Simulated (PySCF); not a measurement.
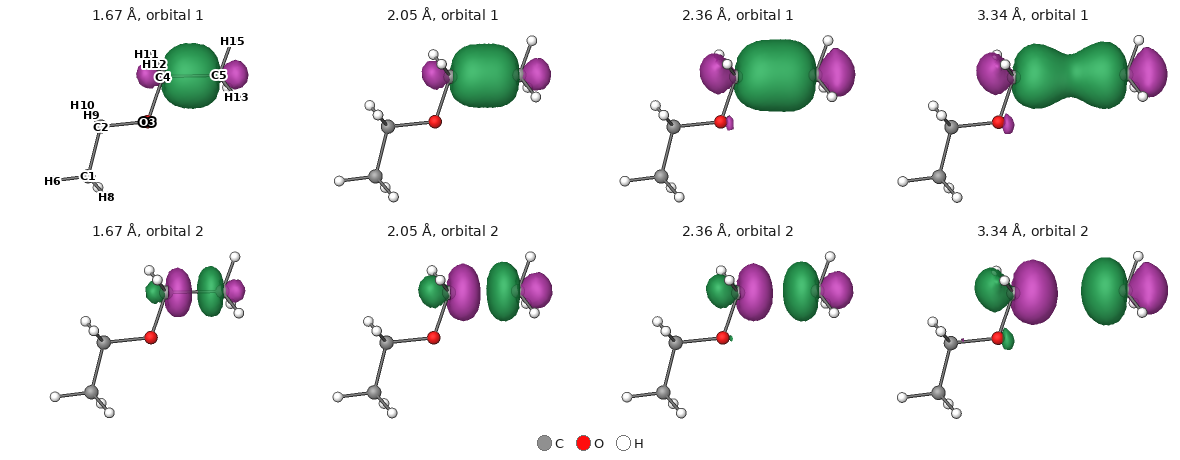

Figure 1: C$_{4}$H$_{10}$O, SMILES `CCOCC`. Rigid stretch of the C4–C5 bond. The two CASSCF(2,2) natural orbitals nearest half filling (orbital 1 the more occupied).

PySCF calculation, 6-31+G* basis, gas phase; geometry: GFN2-xTB. No frequency check shows the geometry to be a minimum.

How do the occupations change along the stretch?

1.67 Å: 1.97 and 0.03; 2.05 Å: 1.92 and 0.08; 2.36 Å: 1.82 and 0.18; 3.34 Å: 1.33 and 0.67. At the longest distance computed (4.26 Å) they are 1.09 and 0.91, and the effective number of unpaired electrons is 2.0.

Where does the UHF solution part from RHF?

Between 2.05 Å (⟨S²⟩ = 0, the two coincide) and 2.36 Å (⟨S²⟩ = 0.58); at 4.26 Å ⟨S²⟩ is 1.01 and UHF lies 4.7 eV below RHF.

How much energy does the stretch cost?

By CASSCF, 4.2 eV from the lowest point of the scan (1.52 Å) to 4.26 Å; RHF gives 8.4 eV from its own lowest point. The fragments aren't relaxed and dynamic correlation is missing, so this isn't a bond dissociation energy.

The PySCF run behind this (15 atoms in its input) needed 11 min on one thread of Intel Xeon at 2.5 GHz (Skylake/Cascade Lake). The host was shared with other jobs, which can slow a run.
